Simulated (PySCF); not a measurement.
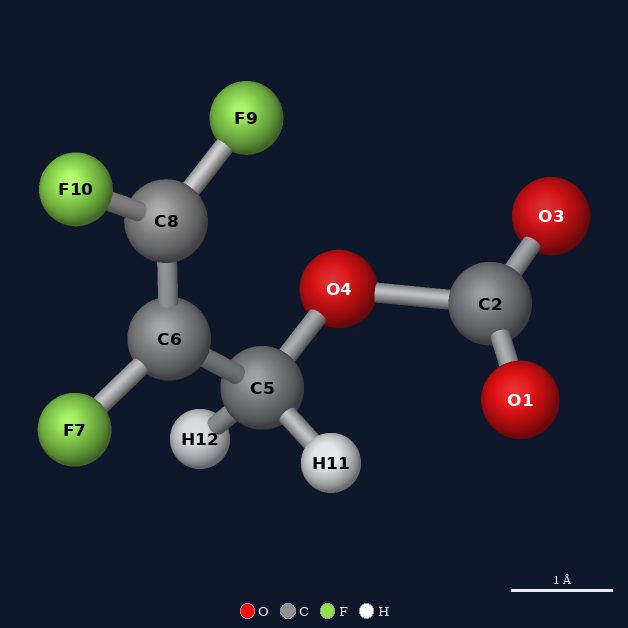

The atoms are numbered. State: charge −1, singlet. Computed geometry: GFN2-xTB optimisation. No frequency run is at hand to confirm it as a minimum.

List the bonds and their lengths.

```
  bond  length (Å)        order
 O1–C2       1.216  delocalised
 C2–O3       1.205  delocalised
 C2–O4       1.534       single
 O4–C5       1.370       single
 C5–C6       1.500       single
C5–H11       1.112       single
C5–H12       1.104       single
 C6–F7       1.362       single
 C6–C8       1.325       double
 C8–F9       1.320       single
C8–F10       1.348       single
```

Timing: the TDDFT CAM-B3LYP/def2-SVPD run behind this (12 atoms in its input) needed 69 s of wall time on one thread (processor not recorded).
